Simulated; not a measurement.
Molecular dynamics of SiH2Cl2O (part 1 of 4)

SiH2Cl2O, computed with RKS revPBE/cc-pVDZ.

It belongs to a series of runs on one base structure; here: dynamics from the highest image of the converged band.

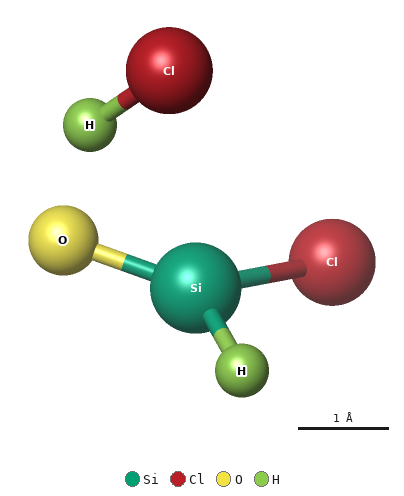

Figure 1. The input geometry (ball-and-stick view, seen at a tilt). Bond lengths as drawn: Cl–H 1.35 Å, Cl–Si 2.07 Å, H–Si 1.50 Å and O–Si 1.58 Å.

Input file
```yaml
crystal:
  periodic: [false, false, false]
  atoms:
    - { symbol: Si, position_ang: [-0.342504, -0.673093, 0.293869] }
    - { symbol: Cl, position_ang: [0.517058, 1.964116, -1.00248] }
    - { symbol: O, position_ang: [1.142009, -0.875819, -0.200349] }
    - { symbol: H, position_ang: [1.168141, 0.791331, -0.855928] }
    - { symbol: H, position_ang: [-1.60091, -0.812373, -0.507834] }
    - { symbol: Cl, position_ang: [-0.883895, -0.394261, 2.272723] }
basis:
  gaussian: { orbitals: cc-pVDZ }
hamiltonian:
  xc: revpbe
md:
  timestep: 0.5
  n_steps: 200
  ensemble: nve
  temperature: 300.0
  initial_velocities: maxwell_boltzmann
  seed: 6185
```

Launched with:
```bash
dft run input.yaml --threads 2 --pin off --max-ram 3072MiB --backend cpu --events-out ev --progress --plain --runs-dir out
```

What the program printed
```
Engine: dft, aarch64-unknown-linux-gnu
Functional definition: revPBE
  parameter kappa = 1.245
  parameter beta = 0.06672455060314922
  exchange = pbe_x(kappa = kappa, mu = beta*pi^2/3)
  correlation = pbe_c(beta = beta)
1017 factors; their error is unknown
mean field evaluation 1: about -34989.4324 eV, gradient 6.3e1 eV
mean field evaluation 2: about -34849.1540 eV, gradient 2.0e2 eV
mean field evaluation 4: about -34996.6847 eV, gradient 1.4e1 eV
mean field evaluation 8: about -34997.2370 eV, gradient 3.3e-1 eV
mean field evaluation 16: about -34997.1799 eV, gradient 7.6e-4 eV
mean field -34997.17993890 eV, -1286.1226408141 hartree, gradient 4.2e-5 eV, S^2 0.000000; 0 other end points of the search recorded, 0 dependent functions left out
the calculation of the forces begins
reference -34997.17997573 eV, -1286.1226421676 hartree; 29, 29 occupied and 49, 49 virtual orbitals, 1017 factors
md step     0: t =     0.00 fs  T =   300.0 K  F+E_penalty+E_count = -34997.17993890 eV  E_kin = 0.155112 eV  conserved = -34997.02482690 eV  (28 SCF iters)
these checks for a lower state are left out or cut short: starts, cluster_reference, orbital_swaps, neighbouring_geometries, increment
1017 factors; their error is unknown
mean field -34997.17725318 eV, -1286.1225421154 hartree, gradient 6.3e-5 eV, S^2 0.000000; 0 other end points of the search recorded, 0 dependent functions left out
the calculation of the forces begins
reference -34997.17729000 eV, -1286.1225434686 hartree; 29, 29 occupied and 49, 49 virtual orbitals, 1017 factors
md step     1: t =     0.50 fs  T =   294.8 K  F+E_penalty+E_count = -34997.17725318 eV  E_kin = 0.152427 eV  conserved = -34997.02482663 eV  (27 SCF iters)
[... from here on the SCF iterations and repeated set-up lines of each step are left out, up to the last step ...]
md step     2: t =     1.00 fs  T =   279.2 K  F+E_penalty+E_count = -34997.16913471 eV  E_kin = 0.144378 eV  conserved = -34997.02475630 eV  (27 SCF iters)
md step     3: t =     1.50 fs  T =   255.7 K  F+E_penalty+E_count = -34997.15681930 eV  E_kin = 0.132201 eV  conserved = -34997.02461875 eV  (27 SCF iters)
md step     4: t =     2.00 fs  T =   228.5 K  F+E_penalty+E_count = -34997.14256898 eV  E_kin = 0.118131 eV  conserved = -34997.02443845 eV  (27 SCF iters)
md step     5: t =     2.50 fs  T =   203.1 K  F+E_penalty+E_count = -34997.12927283 eV  E_kin = 0.105013 eV  conserved = -34997.02426014 eV  (27 SCF iters)
md step     6: t =     3.00 fs  T =   184.9 K  F+E_penalty+E_count = -34997.11974685 eV  E_kin = 0.095610 eV  conserved = -34997.02413638 eV  (23 SCF iters)
md step     7: t =     3.50 fs  T =   177.6 K  F+E_penalty+E_count = -34997.11593118 eV  E_kin = 0.091825 eV  conserved = -34997.02410602 eV  (23 SCF iters)
md step     8: t =     4.00 fs  T =   182.1 K  F+E_penalty+E_count = -34997.11830421 eV  E_kin = 0.094129 eV  conserved = -34997.02417568 eV  (24 SCF iters)
md step     9: t =     4.50 fs  T =   196.2 K  F+E_penalty+E_count = -34997.12578093 eV  E_kin = 0.101464 eV  conserved = -34997.02431726 eV  (28 SCF iters)
md step    10: t =     5.00 fs  T =   215.9 K  F+E_penalty+E_count = -34997.13613306 eV  E_kin = 0.111650 eV  conserved = -34997.02448264 eV  (27 SCF iters)
md step    11: t =     5.50 fs  T =   236.1 K  F+E_penalty+E_count = -34997.14671599 eV  E_kin = 0.122090 eV  conserved = -34997.02462611 eV  (27 SCF iters)
md step    12: t =     6.00 fs  T =   252.3 K  F+E_penalty+E_count = -34997.15517823 eV  E_kin = 0.130459 eV  conserved = -34997.02471924 eV  (26 SCF iters)
md step    13: t =     6.50 fs  T =   261.4 K  F+E_penalty+E_count = -34997.15991847 eV  E_kin = 0.135163 eV  conserved = -34997.02475509 eV  (27 SCF iters)
md step    14: t =     7.00 fs  T =   262.0 K  F+E_penalty+E_count = -34997.16022558 eV  E_kin = 0.135484 eV  conserved = -34997.02474134 eV  (26 SCF iters)
md step    15: t =     7.50 fs  T =   254.3 K  F+E_penalty+E_count = -34997.15618524 eV  E_kin = 0.131493 eV  conserved = -34997.02469196 eV  (27 SCF iters)
md step    16: t =     8.00 fs  T =   239.6 K  F+E_penalty+E_count = -34997.14847962 eV  E_kin = 0.123859 eV  conserved = -34997.02462038 eV  (27 SCF iters)
md step    17: t =     8.50 fs  T =   219.8 K  F+E_penalty+E_count = -34997.13818230 eV  E_kin = 0.113646 eV  conserved = -34997.02453676 eV  (26 SCF iters)
md step    18: t =     9.00 fs  T =   197.6 K  F+E_penalty+E_count = -34997.12659329 eV  E_kin = 0.102145 eV  conserved = -34997.02444831 eV  (27 SCF iters)
md step    19: t =     9.50 fs  T =   175.5 K  F+E_penalty+E_count = -34997.11511242 eV  E_kin = 0.090751 eV  conserved = -34997.02436144 eV  (27 SCF iters)
md step    20: t =    10.00 fs  T =   156.4 K  F+E_penalty+E_count = -34997.10512547 eV  E_kin = 0.080842 eV  conserved = -34997.02428364 eV  (24 SCF iters)
md step    21: t =    10.50 fs  T =   142.5 K  F+E_penalty+E_count = -34997.09787726 eV  E_kin = 0.073654 eV  conserved = -34997.02422297 eV  (29 SCF iters)
md step    22: t =    11.00 fs  T =   135.7 K  F+E_penalty+E_count = -34997.09432871 eV  E_kin = 0.070139 eV  conserved = -34997.02418981 eV  (23 SCF iters)
md step    23: t =    11.50 fs  T =   137.0 K  F+E_penalty+E_count = -34997.09500274 eV  E_kin = 0.070811 eV  conserved = -34997.02419194 eV  (24 SCF iters)
md step    24: t =    12.00 fs  T =   146.3 K  F+E_penalty+E_count = -34997.09985989 eV  E_kin = 0.075626 eV  conserved = -34997.02423400 eV  (24 SCF iters)
md step    25: t =    12.50 fs  T =   162.3 K  F+E_penalty+E_count = -34997.10823318 eV  E_kin = 0.083918 eV  conserved = -34997.02431485 eV  (28 SCF iters)
md step    26: t =    13.00 fs  T =   182.6 K  F+E_penalty+E_count = -34997.11885406 eV  E_kin = 0.094427 eV  conserved = -34997.02442661 eV  (27 SCF iters)
md step    27: t =    13.50 fs  T =   203.9 K  F+E_penalty+E_count = -34997.12998274 eV  E_kin = 0.105427 eV  conserved = -34997.02455544 eV  (27 SCF iters)
md step    28: t =    14.00 fs  T =   222.3 K  F+E_penalty+E_count = -34997.13963723 eV  E_kin = 0.114956 eV  conserved = -34997.02468148 eV  (27 SCF iters)
md step    29: t =    14.50 fs  T =   234.3 K  F+E_penalty+E_count = -34997.14590938 eV  E_kin = 0.121128 eV  conserved = -34997.02478156 eV  (26 SCF iters)
md step    30: t =    15.00 fs  T =   236.9 K  F+E_penalty+E_count = -34997.14733558 eV  E_kin = 0.122505 eV  conserved = -34997.02483082 eV  (27 SCF iters)
md step    31: t =    15.50 fs  T =   229.1 K  F+E_penalty+E_count = -34997.14327690 eV  E_kin = 0.118468 eV  conserved = -34997.02480897 eV  (27 SCF iters)
md step    32: t =    16.00 fs  T =   211.8 K  F+E_penalty+E_count = -34997.13421751 eV  E_kin = 0.109509 eV  conserved = -34997.02470841 eV  (26 SCF iters)
md step    33: t =    16.50 fs  T =   188.2 K  F+E_penalty+E_count = -34997.12185629 eV  E_kin = 0.097313 eV  conserved = -34997.02454320 eV  (27 SCF iters)
md step    34: t =    17.00 fs  T =   163.5 K  F+E_penalty+E_count = -34997.10886355 eV  E_kin = 0.084511 eV  conserved = -34997.02435215 eV  (28 SCF iters)
md step    35: t =    17.50 fs  T =   143.3 K  F+E_penalty+E_count = -34997.09826502 eV  E_kin = 0.074074 eV  conserved = -34997.02419114 eV  (28 SCF iters)
md step    36: t =    18.00 fs  T =   132.4 K  F+E_penalty+E_count = -34997.09258605 eV  E_kin = 0.068475 eV  conserved = -34997.02411146 eV  (24 SCF iters)
md step    37: t =    18.50 fs  T =   133.3 K  F+E_penalty+E_count = -34997.09307257 eV  E_kin = 0.068935 eV  conserved = -34997.02413710 eV  (24 SCF iters)
md step    38: t =    19.00 fs  T =   145.2 K  F+E_penalty+E_count = -34997.09933089 eV  E_kin = 0.075078 eV  conserved = -34997.02425299 eV  (24 SCF iters)
md step    39: t =    19.50 fs  T =   164.7 K  F+E_penalty+E_count = -34997.10955077 eV  E_kin = 0.085136 eV  conserved = -34997.02441437 eV  (28 SCF iters)
md step    40: t =    20.00 fs  T =   186.9 K  F+E_penalty+E_count = -34997.12117838 eV  E_kin = 0.096609 eV  conserved = -34997.02456930 eV  (26 SCF iters)
md step    41: t =    20.50 fs  T =   207.0 K  F+E_penalty+E_count = -34997.13170839 eV  E_kin = 0.107028 eV  conserved = -34997.02468051 eV  (27 SCF iters)
md step    42: t =    21.00 fs  T =   221.5 K  F+E_penalty+E_count = -34997.13927641 eV  E_kin = 0.114543 eV  conserved = -34997.02473339 eV  (27 SCF iters)
md step    43: t =    21.50 fs  T =   228.6 K  F+E_penalty+E_count = -34997.14291150 eV  E_kin = 0.118179 eV  conserved = -34997.02473287 eV  (27 SCF iters)
md step    44: t =    22.00 fs  T =   227.8 K  F+E_penalty+E_count = -34997.14248848 eV  E_kin = 0.117794 eV  conserved = -34997.02469412 eV  (29 SCF iters)
md step    45: t =    22.50 fs  T =   220.3 K  F+E_penalty+E_count = -34997.13851649 eV  E_kin = 0.113883 eV  conserved = -34997.02463311 eV  (27 SCF iters)
md step    46: t =    23.00 fs  T =   207.6 K  F+E_penalty+E_count = -34997.13189847 eV  E_kin = 0.107337 eV  conserved = -34997.02456184 eV  (27 SCF iters)
md step    47: t =    23.50 fs  T =   192.0 K  F+E_penalty+E_count = -34997.12373957 eV  E_kin = 0.099252 eV  conserved = -34997.02448752 eV  (27 SCF iters)
md step    48: t =    24.00 fs  T =   175.6 K  F+E_penalty+E_count = -34997.11522301 eV  E_kin = 0.090809 eV  conserved = -34997.02441415 eV  (27 SCF iters)
md step    49: t =    24.50 fs  T =   160.9 K  F+E_penalty+E_count = -34997.10753174 eV  E_kin = 0.083186 eV  conserved = -34997.02434531 eV  (28 SCF iters)
md step    50: t =    25.00 fs  T =   149.9 K  F+E_penalty+E_count = -34997.10177786 eV  E_kin = 0.077491 eV  conserved = -34997.02428647 eV  (28 SCF iters)
md step    51: t =    25.50 fs  T =   144.4 K  F+E_penalty+E_count = -34997.09890693 eV  E_kin = 0.074661 eV  conserved = -34997.02424613 eV  (23 SCF iters)
md step    52: t =    26.00 fs  T =   145.7 K  F+E_penalty+E_count = -34997.09956219 eV  E_kin = 0.075328 eV  conserved = -34997.02423442 eV  (28 SCF iters)
md step    53: t =    26.50 fs  T =   154.1 K  F+E_penalty+E_count = -34997.10392469 eV  E_kin = 0.079663 eV  conserved = -34997.02426141 eV  (27 SCF iters)
md step    54: t =    27.00 fs  T =   168.7 K  F+E_penalty+E_count = -34997.11156652 eV  E_kin = 0.087234 eV  conserved = -34997.02433284 eV  (27 SCF iters)
md step    55: t =    27.50 fs  T =   187.5 K  F+E_penalty+E_count = -34997.12137785 eV  E_kin = 0.096932 eV  conserved = -34997.02444564 eV  (26 SCF iters)
md step    56: t =    28.00 fs  T =   207.0 K  F+E_penalty+E_count = -34997.13163050 eV  E_kin = 0.107045 eV  conserved = -34997.02458514 eV  (27 SCF iters)
md step    57: t =    28.50 fs  T =   223.4 K  F+E_penalty+E_count = -34997.14022146 eV  E_kin = 0.115497 eV  conserved = -34997.02472405 eV  (27 SCF iters)
md step    58: t =    29.00 fs  T =   232.6 K  F+E_penalty+E_count = -34997.14510280 eV  E_kin = 0.120277 eV  conserved = -34997.02482603 eV  (27 SCF iters)
md step    59: t =    29.50 fs  T =   232.1 K  F+E_penalty+E_count = -34997.14483899 eV  E_kin = 0.119984 eV  conserved = -34997.02485506 eV  (26 SCF iters)
md step    60: t =    30.00 fs  T =   221.2 K  F+E_penalty+E_count = -34997.13914960 eV  E_kin = 0.114361 eV  conserved = -34997.02478825 eV  (27 SCF iters)
md step    61: t =    30.50 fs  T =   202.3 K  F+E_penalty+E_count = -34997.12922694 eV  E_kin = 0.104595 eV  conserved = -34997.02463225 eV  (27 SCF iters)
md step    62: t =    31.00 fs  T =   180.2 K  F+E_penalty+E_count = -34997.11760132 eV  E_kin = 0.093171 eV  conserved = -34997.02443005 eV  (27 SCF iters)
md step    63: t =    31.50 fs  T =   160.9 K  F+E_penalty+E_count = -34997.10745888 eV  E_kin = 0.083207 eV  conserved = -34997.02425138 eV  (28 SCF iters)
md step    64: t =    32.00 fs  T =   149.7 K  F+E_penalty+E_count = -34997.10157733 eV  E_kin = 0.077414 eV  conserved = -34997.02416318 eV  (28 SCF iters)
md step    65: t =    32.50 fs  T =   149.2 K  F+E_penalty+E_count = -34997.10131983 eV  E_kin = 0.077124 eV  conserved = -34997.02419567 eV  (23 SCF iters)
md step    66: t =    33.00 fs  T =   158.3 K  F+E_penalty+E_count = -34997.10618160 eV  E_kin = 0.081854 eV  conserved = -34997.02432725 eV  (28 SCF iters)
md step    67: t =    33.50 fs  T =   173.3 K  F+E_penalty+E_count = -34997.11411066 eV  E_kin = 0.089612 eV  conserved = -34997.02449846 eV  (28 SCF iters)
md step    68: t =    34.00 fs  T =   189.1 K  F+E_penalty+E_count = -34997.12239694 eV  E_kin = 0.097752 eV  conserved = -34997.02464520 eV  (27 SCF iters)
md step    69: t =    34.50 fs  T =   201.0 K  F+E_penalty+E_count = -34997.12865200 eV  E_kin = 0.103926 eV  conserved = -34997.02472625 eV  (27 SCF iters)
md step    70: t =    35.00 fs  T =   206.4 K  F+E_penalty+E_count = -34997.13146143 eV  E_kin = 0.106728 eV  conserved = -34997.02473306 eV  (27 SCF iters)
md step    71: t =    35.50 fs  T =   204.8 K  F+E_penalty+E_count = -34997.13055456 eV  E_kin = 0.105873 eV  conserved = -34997.02468168 eV  (27 SCF iters)
md step    72: t =    36.00 fs  T =   197.3 K  F+E_penalty+E_count = -34997.12659076 eV  E_kin = 0.101992 eV  conserved = -34997.02459864 eV  (27 SCF iters)
md step    73: t =    36.50 fs  T =   186.2 K  F+E_penalty+E_count = -34997.12076681 eV  E_kin = 0.096257 eV  conserved = -34997.02450941 eV  (27 SCF iters)
md step    74: t =    37.00 fs  T =   174.1 K  F+E_penalty+E_count = -34997.11442522 eV  E_kin = 0.089993 eV  conserved = -34997.02443186 eV  (27 SCF iters)
md step    75: t =    37.50 fs  T =   163.2 K  F+E_penalty+E_count = -34997.10876567 eV  E_kin = 0.084390 eV  conserved = -34997.02437564 eV  (27 SCF iters)
md step    76: t =    38.00 fs  T =   155.4 K  F+E_penalty+E_count = -34997.10468257 eV  E_kin = 0.080339 eV  conserved = -34997.02434326 eV  (28 SCF iters)
md step    77: t =    38.50 fs  T =   151.6 K  F+E_penalty+E_count = -34997.10270944 eV  E_kin = 0.078376 eV  conserved = -34997.02433330 eV  (24 SCF iters)
md step    78: t =    39.00 fs  T =   152.2 K  F+E_penalty+E_count = -34997.10302834 eV  E_kin = 0.078685 eV  conserved = -34997.02434313 eV  (28 SCF iters)
md step    79: t =    39.50 fs  T =   156.9 K  F+E_penalty+E_count = -34997.10550414 eV  E_kin = 0.081133 eV  conserved = -34997.02437084 eV  (28 SCF iters)
md step    80: t =    40.00 fs  T =   165.0 K  F+E_penalty+E_count = -34997.10971373 eV  E_kin = 0.085298 eV  conserved = -34997.02441600 eV  (28 SCF iters)
md step    81: t =    40.50 fs  T =   175.0 K  F+E_penalty+E_count = -34997.11495996 eV  E_kin = 0.090481 eV  conserved = -34997.02447892 eV  (26 SCF iters)
md step    82: t =    41.00 fs  T =   185.1 K  F+E_penalty+E_count = -34997.12028412 eV  E_kin = 0.095728 eV  conserved = -34997.02455661 eV  (26 SCF iters)
md step    83: t =    41.50 fs  T =   193.2 K  F+E_penalty+E_count = -34997.12452398 eV  E_kin = 0.099884 eV  conserved = -34997.02464037 eV  (27 SCF iters)
md step    84: t =    42.00 fs  T =   196.8 K  F+E_penalty+E_count = -34997.12646905 eV  E_kin = 0.101758 eV  conserved = -34997.02471154 eV  (27 SCF iters)
md step    85: t =    42.50 fs  T =   194.2 K  F+E_penalty+E_count = -34997.12515652 eV  E_kin = 0.100413 eV  conserved = -34997.02474381 eV  (26 SCF iters)
md step    86: t =    43.00 fs  T =   184.8 K  F+E_penalty+E_count = -34997.12027262 eV  E_kin = 0.095562 eV  conserved = -34997.02471065 eV  (25 SCF iters)
md step    87: t =    43.50 fs  T =   170.0 K  F+E_penalty+E_count = -34997.11252397 eV  E_kin = 0.087921 eV  conserved = -34997.02460312 eV  (29 SCF iters)
md step    88: t =    44.00 fs  T =   153.4 K  F+E_penalty+E_count = -34997.10373600 eV  E_kin = 0.079292 eV  conserved = -34997.02444352 eV  (26 SCF iters)
md step    89: t =    44.50 fs  T =   139.6 K  F+E_penalty+E_count = -34997.09647050 eV  E_kin = 0.072183 eV  conserved = -34997.02428799 eV  (27 SCF iters)
md step    90: t =    45.00 fs  T =   133.4 K  F+E_penalty+E_count = -34997.09315561 eV  E_kin = 0.068951 eV  conserved = -34997.02420507 eV  (27 SCF iters)
md step    91: t =    45.50 fs  T =   137.0 K  F+E_penalty+E_count = -34997.09505763 eV  E_kin = 0.070819 eV  conserved = -34997.02423814 eV  (23 SCF iters)
md step    92: t =    46.00 fs  T =   149.4 K  F+E_penalty+E_count = -34997.10163667 eV  E_kin = 0.077258 eV  conserved = -34997.02437871 eV  (27 SCF iters)
md step    93: t =    46.50 fs  T =   166.5 K  F+E_penalty+E_count = -34997.11067850 eV  E_kin = 0.086109 eV  conserved = -34997.02456985 eV  (27 SCF iters)
md step    94: t =    47.00 fs  T =   182.6 K  F+E_penalty+E_count = -34997.11915081 eV  E_kin = 0.094413 eV  conserved = -34997.02473790 eV  (26 SCF iters)
md step    95: t =    47.50 fs  T =   192.4 K  F+E_penalty+E_count = -34997.12432300 eV  E_kin = 0.099495 eV  conserved = -34997.02482832 eV  (27 SCF iters)
md step    96: t =    48.00 fs  T =   193.0 K  F+E_penalty+E_count = -34997.12461926 eV  E_kin = 0.099795 eV  conserved = -34997.02482386 eV  (27 SCF iters)
md step    97: t =    48.50 fs  T =   184.1 K  F+E_penalty+E_count = -34997.11992435 eV  E_kin = 0.095185 eV  conserved = -34997.02473959 eV  (27 SCF iters)
md step    98: t =    49.00 fs  T =   167.8 K  F+E_penalty+E_count = -34997.11138581 eV  E_kin = 0.086777 eV  conserved = -34997.02460838 eV  (27 SCF iters)
md step    99: t =    49.50 fs  T =   147.9 K  F+E_penalty+E_count = -34997.10093007 eV  E_kin = 0.076465 eV  conserved = -34997.02446516 eV  (27 SCF iters)
md step   100: t =    50.00 fs  T =   128.4 K  F+E_penalty+E_count = -34997.09072476 eV  E_kin = 0.066387 eV  conserved = -34997.02433791 eV  (28 SCF iters)
md step   101: t =    50.50 fs  T =   113.1 K  F+E_penalty+E_count = -34997.08273253 eV  E_kin = 0.058488 eV  conserved = -34997.02424473 eV  (28 SCF iters)
md step   102: t =    51.00 fs  T =   104.9 K  F+E_penalty+E_count = -34997.07841041 eV  E_kin = 0.054216 eV  conserved = -34997.02419485 eV  (23 SCF iters)
md step   103: t =    51.50 fs  T =   105.1 K  F+E_penalty+E_count = -34997.07854782 eV  E_kin = 0.054357 eV  conserved = -34997.02419087 eV  (24 SCF iters)
md step   104: t =    52.00 fs  T =   114.1 K  F+E_penalty+E_count = -34997.08321268 eV  E_kin = 0.058982 eV  conserved = -34997.02423093 eV  (23 SCF iters)
md step   105: t =    52.50 fs  T =   130.5 K  F+E_penalty+E_count = -34997.09177524 eV  E_kin = 0.067465 eV  conserved = -34997.02430983 eV  (25 SCF iters)
md step   106: t =    53.00 fs  T =   152.0 K  F+E_penalty+E_count = -34997.10299115 eV  E_kin = 0.078571 eV  conserved = -34997.02441972 eV  (28 SCF iters)
md step   107: t =    53.50 fs  T =   175.2 K  F+E_penalty+E_count = -34997.11513741 eV  E_kin = 0.090589 eV  conserved = -34997.02454888 eV  (27 SCF iters)
```

Run time: the revPBE/cc-pVDZ dynamics run behind this (6 atoms in its input) took 3.1 min on 2 threads of Arm Neoverse V2, with a peak memory of 0.12 GiB. The host was shared, and the program was a development build.
